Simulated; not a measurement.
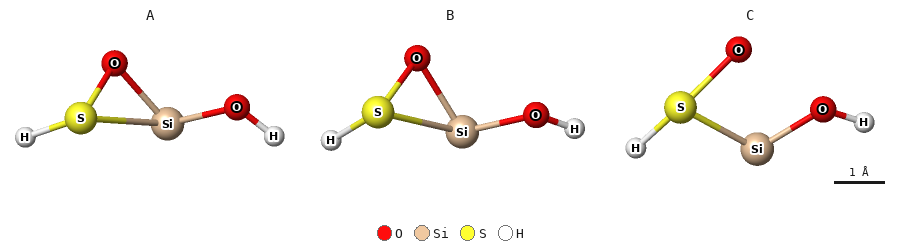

3 geometries from one relaxation of SiH$_{2}$SO$_{2}$, in shuffled order. Style: ball-and-stick. Shown at a tilt.

It is one of the separated reactants of a reaction.

Computed with RKS PBE-D4/def2-SVP. Set-up: force threshold 0.03 eV/Å; at most 250 steps.

Order the frames from highest to lowest energy.

Answer. C, B, A. They are steps 0, 3, 11, at +361.6 kJ/mol, +23.1 kJ/mol relative to the last. The energy falls by 361.6 kJ/mol in 10 accepted moves (11 points after the start). Largest force component: 4.9 eV/Å at the start, 0.014 eV/Å at the end. The line search rejected the trial step at point 9 of the run. The atom that moves furthest after the best rigid fit is the Si atom (0.68 Å). Largest moves by element: Si 0.68 Å, O 0.66 Å, H 0.41 Å, S 0.38 Å. Near-neighbour distances that change, for instance: S–Si 2.083 → 2.527 Å, O–Si 2.144 → 1.763 Å, O–Si 1.617 → 1.691 Å, H–S 1.345 → 1.378 Å. New bonds form: O–Si (2.14 → 1.76 Å). Bond angles that change, for instance: O–S–H 139.2° → 99.4°, O–S–Si 68.0° → 44.1°, Si–S–H 91.0° → 99.9°. Groups turn about O–Si by about 45°. Cost: 14 s on 2 threads of Arm Neoverse V2, with other jobs on the host.
